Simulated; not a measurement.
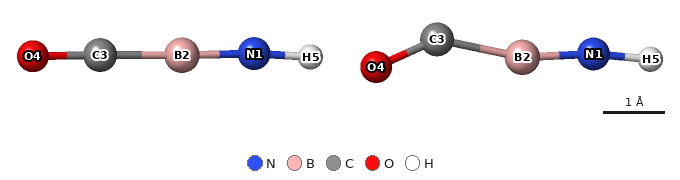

Two geometries of CHBNO (multiplicity 2), drawn at one scale. One is the start of a relaxation, the other its converged end. Style: ball-and-stick. Shown at a tilt.

All numbers below come from UKS B3LYP-D4/def2-SVP. (collinear spin; force threshold 0.02 eV/Å; at most 50 steps)

### Which of the two is the end point?

The right one is the relaxed one. The run was meant to prepare an end point of a later path (hydrogen shift) calculation, from a guessed geometry; whether the relaxed structure still is that end point isn't judged here. Over 12 geometry steps the energy falls by 2.15 kcal/mol. Largest force component: 0.95 eV/Å at the start, 0.017 eV/Å at the end. C3 moves most after the best rigid fit: 0.27 Å. By element the largest moves are C 0.27 Å, O 0.19 Å, H 0.04 Å, B 0.04 Å, N 0.01 Å. Near-neighbour distances that change, for instance: B2–C3 1.436 → 1.513 Å, N1–B2 1.261 → 1.249 Å, N1–H5 0.988 → 1.000 Å. Bond angles that change, for instance: B2–C3–O4 178.9° → 145.4°, N1–B2–C3 178.4° → 166.0°, B2–N1–H5 175.5° → 172.3°.

Cost: the B3LYP-D4/def2-SVP relaxation behind this (5 atoms in its input) took 1.7 min (wall time) on one thread of Arm Neoverse N1, with a peak memory of 0.16 GiB. Command: `dft run input.yaml --threads 1 --pin off --max-ram 2048MiB --backend cpu --events-out ev --progress --plain --runs-dir out`. The host was shared, and the program was a development build.
